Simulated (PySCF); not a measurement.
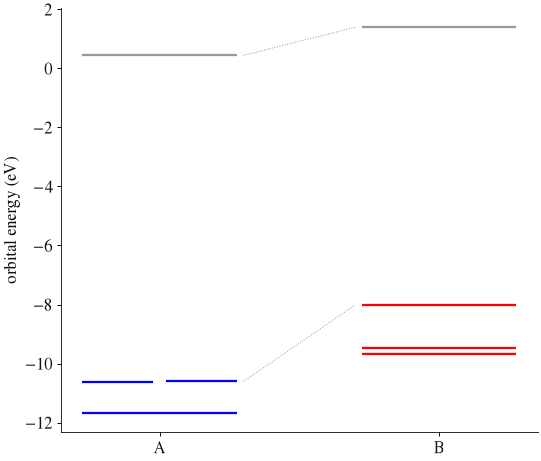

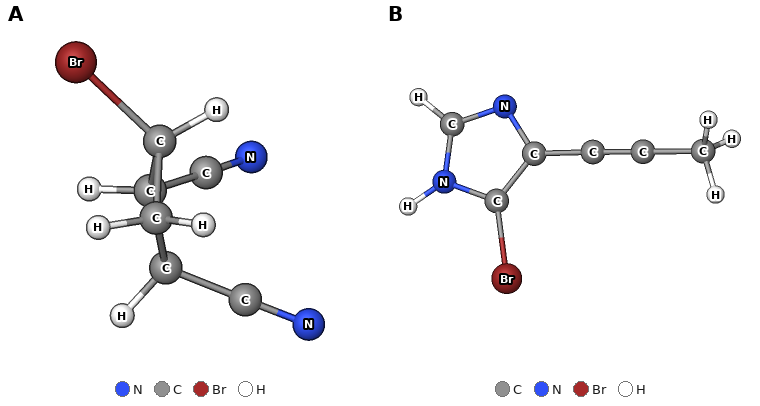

Related molecules: A is C₆H₅BrN₂, SMILES N#C[C@@H]1[C@@H](Br)C[C@@H]1C#N; B is C₆H₅BrN₂, SMILES CC#Cc1nc[nH]c1Br. Frontier orbital energies, ωB97X-D/def2-SVPD with PySCF, at a GFN2-xTB geometry (no frequency check); drawn are at most three filled levels and, in grey, the LUMO with any level within 0.03 eV of it; dotted lines join the HOMOs and the LUMOs.

Question: What does the change do to the frontier levels?

Answer: From A to B the HOMO rises by 2.59 eV and the LUMO rises by 0.95 eV, so the separation goes from 11.05 to 9.41 eV.

Caveats, for all or some of the runs: empty levels above zero depend strongly on the basis; one conformer of a flexible molecule; spin-orbit coupling is left out, and with Br it can shift these levels and split any degenerate set; the tight-binding geometry is rougher than a DFT one and adds to the error.

Cost: of two timed runs behind this (TDDFT wB97X-D/def2-SVPD; inputs of 14 atoms), the shorter took 77 s of wall time and the longer 87 s, on one thread of Arm Neoverse V2 or Intel Xeon 6975P-C. The hosts were shared, so the times are rough.
